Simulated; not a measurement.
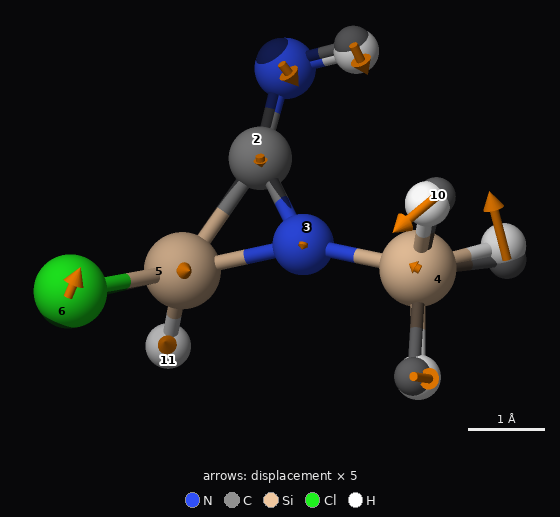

This is a relaxation of CH₅ClN₂Si₂. The starting structure is drawn faded, the final one solid; orange arrows show the displacements, magnified 5 times. The two geometries are superimposed by the best rigid fit.

Style: ball-and-stick. Shown at a tilt.

The start comes from PBE-D4/def2-SVP.

The calculation used RKS PBE0-D4/def2-TZVP. Settings: force threshold 0.005 eV/Å; at most 150 steps.

Which element moves most?

Answer. Hydrogen: up to 0.19 Å, against 0.09 Å for chlorine.

Describe the change and its energy.

Answer. The energy falls by 2.01 kcal/mol in 14 accepted moves (16 points after the start). The largest force component goes from 0.95 to 0.0025 eV/Å. The line search rejected the trial steps at points 3, 5 of the run, counted from 0. The largest move after the best rigid fit is that of an H atom, 0.19 Å. Largest moves by element: H 0.19 Å, Cl 0.09 Å, N 0.08 Å, Si 0.05 Å, C 0.04 Å. Some distances before and after: N–Si 1.765 → 1.722 Å, Cl–Si 2.069 → 2.032 Å, C–Si 1.840 → 1.804 Å, N–Si 1.772 → 1.739 Å. Bond angles that change, for instance: N–C–Si 156.4° → 158.8°.

Run time: the PBE0-D4/def2-TZVP relaxation behind this (11 atoms in its input) needed 1.7 min on 4 threads (processor not recorded). The program was a development build.
